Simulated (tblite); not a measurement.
**Run report: C₂H₈BClSi₂, geometry relaxation (part 1 of 4)**

- system: C₂H₈BClSi₂
- method: GFN2-xTB geometry optimisation, gas phase (tblite 0.8.0)

It belongs to a series of runs on one base structure; here: H on Si replaced by Cl.

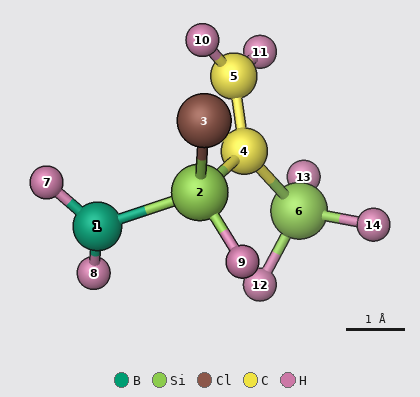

Fig. 1: The input geometry (ball-and-stick view, seen at a tilt; atoms are numbered from 1 in the order of the input). Bond lengths as drawn: B–H 1.18 to 1.19 Å, B–Si 1.95 Å, Cl–Si 2.06 Å, C–C 1.34 Å, C–H 1.07 to 1.08 Å, C–Si 1.85 to 1.86 Å and H–Si 1.46 to 1.48 Å.

**Input**
```
{"job": {"kind": "relax", "xc": "GFN2-xTB", "basis": "xTB"}, "charge": 0, "multiplicity": 1}
B      2.450100     0.053500    -0.196400
Si     0.791800     0.985600    -0.612300
Cl     0.844000     3.012200    -0.233700
C     -0.597800     0.114500     0.254800
C     -0.885700     0.545300     1.493800
Si    -1.515200    -1.281000    -0.543600
H      3.067200     0.419000     0.749000
H      2.496200    -1.076100    -0.520400
H      0.576300     0.781300    -2.043200
H     -0.372900     1.351600     1.982200
H     -1.698100     0.044200     2.000600
H     -0.555900    -2.137300    -1.267800
H     -2.176200    -2.147500     0.434900
H     -2.424300    -0.665900    -1.519900
```

The first line tells a small driver script what to run in tblite; the rest is the geometry in Å.

Hardware: 1 CPU thread, shared host.

Launch command:
```bash
OMP_NUM_THREADS=1 python <driver script> task.json out
```

**Log**
```
step      E/eV     max force
  0    -477.94727    1.666
  1    -478.03818    1.232
  2    -478.11680    0.616
  3    -478.16506    0.503
  4    -478.19508    0.559
  5    -478.21414    0.456
  6    -478.22526    0.224
  7    -478.23293    0.218
  8    -478.23846    0.203
  9    -478.24380    0.223
 10    -478.24818    0.150
 11    -478.25118    0.129
 12    -478.25297    0.083
 13    -478.25416    0.082
 14    -478.25505    0.080
 15    -478.25579    0.078
 16    -478.25643    0.063
 17    -478.25688    0.046
 18    -478.25712    0.047
 19    -478.25730    0.049
 20    -478.25754    0.050
 21    -478.25793    0.061
 22    -478.25843    0.068
 23    -478.25887    0.055
 24    -478.25919    0.050
 25    -478.25949    0.058
 26    -478.25987    0.070
 27    -478.26024    0.059
 28    -478.26044    0.028
 29    -478.26052    0.022
 30    -478.26060    0.024
 31    -478.26072    0.034
 32    -478.26091    0.048
 33    -478.26114    0.048
 34    -478.26137    0.042
 35    -478.26158    0.041
 36    -478.26180    0.034
 37    -478.26203    0.042
 38    -478.26222    0.038
 39    -478.26238    0.030
 40    -478.26253    0.031
 41    -478.26273    0.037
 42    -478.26294    0.051
 43    -478.26314    0.040
 44    -478.26330    0.039
 45    -478.26345    0.036
 46    -478.26363    0.053
 47    -478.26388    0.072
 48    -478.26417    0.065
 49    -478.26438    0.035
 50    -478.26449    0.026
 51    -478.26457    0.023
 52    -478.26468    0.035
 53    -478.26486    0.042
 54    -478.26508    0.044
 55    -478.26524    0.031
 56    -478.26534    0.022
 57    -478.26542    0.025
 58    -478.26555    0.034
 59    -478.26571    0.044
 60    -478.26588    0.043
 61    -478.26602    0.036
 62    -478.26616    0.036
 63    -478.26634    0.046
 64    -478.26654    0.039
 65    -478.26671    0.035
 66    -478.26685    0.034
 67    -478.26702    0.046
 68    -478.26726    0.057
 69    -478.26754    0.049
 70    -478.26773    0.029
 71    -478.26783    0.025
 72    -478.26792    0.033
 73    -478.26805    0.046
 74    -478.26826    0.058
 75    -478.26854    0.054
 76    -478.26877    0.026
 77    -478.26884    0.022
 78    -478.26895    0.031
 79    -478.26910    0.041
 80    -478.26935    0.046
 81    -478.26972    0.056
 82    -478.27019    0.052
 83    -478.27062    0.052
 84    -478.27096    0.053
 85    -478.27134    0.056
 86    -478.27173    0.081
 87    -478.27252    0.092
 88    -478.27343    0.085
 89    -478.27450    0.127
 90    -478.27463    0.076
 91    -478.27557    0.031
 92    -478.27578    0.034
 93    -478.27597    0.040
 94    -478.27641    0.033
 95    -478.27681    0.041
 96    -478.27736    0.056
 97    -478.27791    0.056
 98    -478.27817    0.047
 99    -478.27844    0.039
100    -478.27860    0.031
101    -478.27870    0.021
102    -478.27875    0.020
103    -478.27879    0.018
104    -478.27882    0.015
105    -478.27887    0.016
106    -478.27897    0.024
107    -478.27909    0.025
108    -478.27919    0.023
109    -478.27925    0.012
110    -478.27929    0.012
111    -478.27930    0.009
```

**Trajectory as extended XYZ (Å, eV, eV/Å), 57 of the 112 frames kept, from step=0 to step=111**
```
14
Properties=species:S:1:pos:R:3:forces:R:3 step=0 energy=-477.94727
B     2.4501    0.0535   -0.1964   -0.4380  -0.2130   1.1850
Si    0.7918    0.9856   -0.6123    1.3230   0.3600  -0.9470
Cl    0.8440    3.0122   -0.2337   -0.1750  -0.2920  -0.0500
C    -0.5978    0.1145    0.2548   -0.0730   0.8230   1.3910
C    -0.8857    0.5453    1.4938   -0.4250  -0.8220  -0.7060
Si   -1.5152   -1.2810   -0.5436   -0.1800  -0.6960  -0.6450
H     3.0672    0.4190    0.7490    0.2050  -0.2220  -0.5290
H     2.4962   -1.0761   -0.5204    0.3640   0.2720  -0.0810
H     0.5763    0.7813   -2.0432   -0.3950   0.3150  -0.3710
H    -0.3729    1.3516    1.9822   -0.0570   0.0770   0.1160
H    -1.6981    0.0442    2.0006    0.0750   0.2590   0.4460
H    -0.5559   -2.1373   -1.2678   -0.0620   0.1190   0.0650
H    -2.1762   -2.1475    0.4349   -0.0980   0.1390   0.0320
H    -2.4243   -0.6659   -1.5199   -0.0650  -0.1200   0.0950
14
Properties=species:S:1:pos:R:3:forces:R:3 step=2 energy=-478.11680
B     2.4323    0.0431   -0.1531   -0.3140  -0.3750   0.3740
Si    0.8369    0.9969   -0.6447    0.0960  -0.0350  -0.1870
Cl    0.8372    3.0016   -0.2359   -0.1090  -0.0750  -0.0540
C    -0.5936    0.1325    0.2735    0.1630  -0.1000  -0.4330
C    -0.9019    0.5312    1.4962    0.2200   0.2690   0.0580
Si   -1.5187   -1.3003   -0.5634    0.1390   0.2520   0.1300
H     3.0778    0.4112    0.7318    0.4720  -0.0220   0.1180
H     2.5109   -1.0655   -0.5232    0.2820   0.1120  -0.0100
H     0.5601    0.7940   -2.0594   -0.3220   0.2690  -0.4120
H    -0.3792    1.3488    1.9839   -0.2340  -0.1600   0.0450
H    -1.6976    0.0528    2.0194   -0.3110  -0.0490   0.5220
H    -0.5567   -2.1340   -1.2665    0.1550  -0.1010  -0.1210
H    -2.1805   -2.1422    0.4361   -0.0930   0.0970  -0.0050
H    -2.4276   -0.6705   -1.5169   -0.1430  -0.0820  -0.0240
14
Properties=species:S:1:pos:R:3:forces:R:3 step=4 energy=-478.19508
B     2.4055    0.0169   -0.1025    0.0880  -0.0500   0.0880
Si    0.8672    1.0009   -0.6771   -0.5150  -0.2120   0.0450
Cl    0.8264    2.9912   -0.2406   -0.0510   0.0470  -0.0570
C    -0.5825    0.1400    0.2657   -0.0360  -0.0580   0.0120
C    -0.9073    0.5284    1.4983    0.0610  -0.0730  -0.2460
Si   -1.5128   -1.2984   -0.5684    0.1510   0.2550   0.1760
H     3.1122    0.4044    0.7277    0.2820  -0.0360   0.1910
H     2.5372   -1.0555   -0.5259    0.1840  -0.1970   0.0100
H     0.5310    0.8190   -2.0929   -0.1560   0.2420  -0.1640
H    -0.3943    1.3417    1.9898   -0.0750   0.0200   0.0950
H    -1.7082    0.0594    2.0567    0.0980   0.0740   0.0020
H    -0.5484   -2.1375   -1.2727    0.0810  -0.0480  -0.0730
H    -2.1883   -2.1323    0.4359   -0.0230   0.1260  -0.0660
H    -2.4382   -0.6787   -1.5162   -0.0890  -0.0900  -0.0120
14
Properties=species:S:1:pos:R:3:forces:R:3 step=6 energy=-478.22526
B     2.3992    0.0033   -0.0755    0.1570   0.0670  -0.0750
Si    0.8542    0.9905   -0.6891   -0.1560  -0.1480   0.0630
Cl    0.8185    2.9883   -0.2463   -0.0390  -0.0380  -0.0710
C    -0.5794    0.1399    0.2610   -0.1110   0.0210   0.1570
C    -0.9082    0.5252    1.4924    0.0050   0.0300   0.0370
Si   -1.5028   -1.2866   -0.5638   -0.0150  -0.1030  -0.1180
H     3.1417    0.3983    0.7352    0.0090  -0.0940   0.0280
H     2.5596   -1.0612   -0.5255    0.1110  -0.0790   0.1030
H     0.5091    0.8444   -2.1162   -0.0730   0.1960   0.0260
H    -0.4055    1.3390    1.9966   -0.0120   0.0290  -0.0060
H    -1.7057    0.0668    2.0713    0.1430   0.0140  -0.1690
H    -0.5414   -2.1403   -1.2785   -0.0390   0.0780   0.0330
H    -2.1929   -2.1201    0.4319    0.0120   0.1260  -0.0550
H    -2.4472   -0.6881   -1.5158    0.0060  -0.0980   0.0450
14
Properties=species:S:1:pos:R:3:forces:R:3 step=8 energy=-478.23846
B     2.4078    0.0025   -0.0744    0.0500   0.0180  -0.1050
Si    0.8365    0.9764   -0.6870    0.2030  -0.0030  -0.0110
Cl    0.8134    2.9850   -0.2531   -0.0400  -0.1110  -0.0630
C    -0.5855    0.1384    0.2650   -0.0670  -0.0180  -0.0050
C    -0.9065    0.5278    1.4930   -0.0010   0.0690   0.1100
Si   -1.4995   -1.2857   -0.5669   -0.0700  -0.0990  -0.0940
H     3.1532    0.3907    0.7418   -0.0680  -0.0680  -0.0470
H     2.5745   -1.0690   -0.5181    0.0840   0.0320   0.1150
H     0.4970    0.8663   -2.1219   -0.0580   0.1400   0.0940
H    -0.4096    1.3410    1.9991    0.0510   0.0890  -0.0090
H    -1.6972    0.0689    2.0659   -0.0530  -0.0870  -0.0040
H    -0.5403   -2.1371   -1.2792    0.0070   0.0460   0.0080
H    -2.1938   -2.1079    0.4271   -0.0230   0.0490   0.0150
H    -2.4505   -0.6976   -1.5135   -0.0150  -0.0560  -0.0060
14
Properties=species:S:1:pos:R:3:forces:R:3 step=10 energy=-478.24818
B     2.4177    0.0022   -0.0788    0.0050  -0.0310  -0.0730
Si    0.8366    0.9647   -0.6872    0.1430   0.0310  -0.0040
Cl    0.8060    2.9743   -0.2632   -0.0200  -0.0640  -0.0210
C    -0.5943    0.1371    0.2691    0.0690   0.0030  -0.0880
C    -0.9057    0.5327    1.4982   -0.0120  -0.0070  -0.0170
Si   -1.5012   -1.2906   -0.5748   -0.0210   0.0740   0.0780
H     3.1589    0.3797    0.7438   -0.0560   0.0120  -0.0240
H     2.5938   -1.0736   -0.5043    0.0560   0.0020   0.0440
H     0.4818    0.8950   -2.1208   -0.0350   0.0640   0.0920
H    -0.4096    1.3490    2.0009    0.0350   0.0470  -0.0210
H    -1.6944    0.0649    2.0630   -0.1030  -0.0580   0.0930
H    -0.5379   -2.1319   -1.2800    0.0740  -0.0250  -0.0430
H    -2.1970   -2.0947    0.4248   -0.0640  -0.0430   0.0760
H    -2.4554   -0.7094   -1.5129   -0.0730  -0.0050  -0.0920
14
Properties=species:S:1:pos:R:3:forces:R:3 step=12 energy=-478.25297
B     2.4232    0.0002   -0.0837    0.0320  -0.0320  -0.0210
Si    0.8456    0.9608   -0.6885   -0.0190   0.0080   0.0160
Cl    0.8010    2.9653   -0.2693    0.0030   0.0240   0.0200
C    -0.5946    0.1379    0.2686    0.0790   0.0210   0.0050
C    -0.9069    0.5340    1.4999   -0.0160  -0.0370  -0.0580
Si   -1.5035   -1.2904   -0.5758    0.0040   0.0600   0.0570
H     3.1586    0.3748    0.7428   -0.0270   0.0580   0.0120
H     2.6076   -1.0763   -0.4951    0.0400  -0.0680  -0.0200
H     0.4716    0.9138   -2.1154   -0.0200   0.0160   0.0410
H    -0.4084    1.3548    2.0000   -0.0290  -0.0520  -0.0500
H    -1.6975    0.0608    2.0664    0.0130   0.0380   0.0130
H    -0.5332   -2.1299   -1.2822    0.0150   0.0110   0.0000
H    -2.2023   -2.0901    0.4279   -0.0390  -0.0330   0.0460
H    -2.4619   -0.7162   -1.5176   -0.0360  -0.0140  -0.0620
14
Properties=species:S:1:pos:R:3:forces:R:3 step=14 energy=-478.25505
B     2.4274   -0.0025   -0.0879    0.0250  -0.0280   0.0050
Si    0.8490    0.9602   -0.6876   -0.0070   0.0050   0.0100
Cl    0.7994    2.9634   -0.2702    0.0130   0.0480   0.0370
C    -0.5900    0.1387    0.2678    0.0010  -0.0290   0.0220
C    -0.9081    0.5329    1.4978   -0.0010  -0.0090  -0.0130
Si   -1.5048   -1.2870   -0.5729   -0.0230  -0.0260  -0.0210
H     3.1559    0.3769    0.7429   -0.0150   0.0490   0.0050
H     2.6152   -1.0814   -0.4926    0.0330  -0.0480  -0.0260
H     0.4666    0.9217   -2.1100   -0.0210   0.0010  -0.0040
H    -0.4094    1.3539    1.9963   -0.0240  -0.0370  -0.0250
H    -1.6983    0.0611    2.0682    0.0340   0.0430  -0.0320
H    -0.5307   -2.1280   -1.2828   -0.0430   0.0520   0.0430
H    -2.2067   -2.0904    0.4320    0.0040   0.0180  -0.0080
H    -2.4663   -0.7198   -1.5232    0.0230  -0.0370   0.0060
14
Properties=species:S:1:pos:R:3:forces:R:3 step=16 energy=-478.25643
B     2.4323   -0.0065   -0.0912   -0.0100  -0.0170   0.0100
Si    0.8505    0.9597   -0.6860    0.0310   0.0020  -0.0050
Cl    0.7992    2.9652   -0.2683    0.0200   0.0160   0.0400
C    -0.5868    0.1366    0.2678   -0.0320  -0.0500  -0.0220
C    -0.9087    0.5317    1.4953    0.0150   0.0090   0.0080
Si   -1.5072   -1.2859   -0.5716   -0.0320  -0.0380  -0.0220
H     3.1530    0.3818    0.7436   -0.0090   0.0200  -0.0150
H     2.6231   -1.0883   -0.4924    0.0260   0.0120  -0.0080
H     0.4615    0.9276   -2.1063   -0.0170  -0.0050  -0.0130
H    -0.4113    1.3515    1.9923    0.0190   0.0250   0.0130
H    -1.6972    0.0639    2.0675   -0.0220   0.0010  -0.0160
H    -0.5316   -2.1234   -1.2804   -0.0280   0.0260   0.0310
H    -2.2096   -2.0893    0.4344    0.0130   0.0300  -0.0200
H    -2.4680   -0.7251   -1.5270    0.0260  -0.0290   0.0200
14
Properties=species:S:1:pos:R:3:forces:R:3 step=18 energy=-478.25712
B     2.4343   -0.0095   -0.0920   -0.0200   0.0050   0.0030
Si    0.8527    0.9593   -0.6856   -0.0040  -0.0090  -0.0070
Cl    0.8003    2.9668   -0.2649    0.0240  -0.0200   0.0350
C    -0.5866    0.1333    0.2671   -0.0070  -0.0020  -0.0160
C    -0.9083    0.5312    1.4940    0.0110   0.0050   0.0000
Si   -1.5102   -1.2872   -0.5720   -0.0060   0.0010   0.0090
H     3.1512    0.3854    0.7431   -0.0020   0.0030  -0.0140
H     2.6292   -1.0913   -0.4927    0.0200   0.0290  -0.0010
H     0.4576    0.9309   -2.1051   -0.0060  -0.0040  -0.0020
H    -0.4113    1.3515    1.9908    0.0250   0.0200   0.0060
H    -1.6978    0.0657    2.0662   -0.0280  -0.0050  -0.0120
H    -0.5333   -2.1197   -1.2776    0.0110  -0.0190  -0.0010
H    -2.2107   -2.0871    0.4348   -0.0090   0.0040   0.0050
H    -2.4679   -0.7296   -1.5282   -0.0080  -0.0080  -0.0080
14
Properties=species:S:1:pos:R:3:forces:R:3 step=20 energy=-478.25754
B     2.4335   -0.0107   -0.0917   -0.0040   0.0200  -0.0040
Si    0.8537    0.9586   -0.6862   -0.0380  -0.0100   0.0000
Cl    0.8030    2.9660   -0.2600    0.0240  -0.0330   0.0290
C    -0.5872    0.1316    0.2660    0.0090   0.0370   0.0190
C    -0.9074    0.5312    1.4934   -0.0070   0.0020  -0.0030
Si   -1.5121   -1.2882   -0.5719    0.0180   0.0130   0.0070
H     3.1502    0.3875    0.7415    0.0020   0.0030  -0.0020
H     2.6339   -1.0904   -0.4932    0.0140   0.0120  -0.0050
H     0.4550    0.9320   -2.1049   -0.0010  -0.0010   0.0010
H    -0.4095    1.3527    1.9904    0.0020  -0.0220  -0.0160
H    -1.7000    0.0665    2.0644    0.0090   0.0180  -0.0230
H    -0.5336   -2.1193   -1.2760    0.0140  -0.0280  -0.0050
H    -2.2119   -2.0855    0.4353   -0.0220  -0.0110   0.0210
H    -2.4683   -0.7326   -1.5292   -0.0210   0.0010  -0.0190
14
Properties=species:S:1:pos:R:3:forces:R:3 step=22 energy=-478.25843
B     2.4319   -0.0116   -0.0923    0.0330   0.0290  -0.0180
Si    0.8526    0.9559   -0.6872   -0.0350   0.0000   0.0040
Cl    0.8117    2.9611   -0.2456    0.0180  -0.0400   0.0160
C    -0.5880    0.1304    0.2643    0.0010   0.0460   0.0330
C    -0.9057    0.5319    1.4919   -0.0340   0.0060  -0.0090
Si   -1.5154   -1.2894   -0.5708    0.0270   0.0020  -0.0130
H     3.1476    0.3933    0.7378    0.0050   0.0070   0.0190
H     2.6468   -1.0875   -0.4947   -0.0030  -0.0060  -0.0130
H     0.4487    0.9348   -2.1040    0.0030   0.0060  -0.0050
H    -0.4048    1.3537    1.9878   -0.0250  -0.0590  -0.0240
H    -1.7048    0.0702    2.0578    0.0430   0.0400  -0.0080
H    -0.5332   -2.1207   -1.2725   -0.0050  -0.0210   0.0080
H    -2.2170   -2.0827    0.4387   -0.0170  -0.0100   0.0150
H    -2.4710   -0.7399   -1.5334   -0.0100   0.0010  -0.0060
```

Cost: the GFN2-xTB geometry optimisation behind this (14 atoms in its input) took 0.85 s of wall time on one thread of Arm Neoverse V1, with a peak memory of 0.18 GiB. The machine was shared with other jobs.
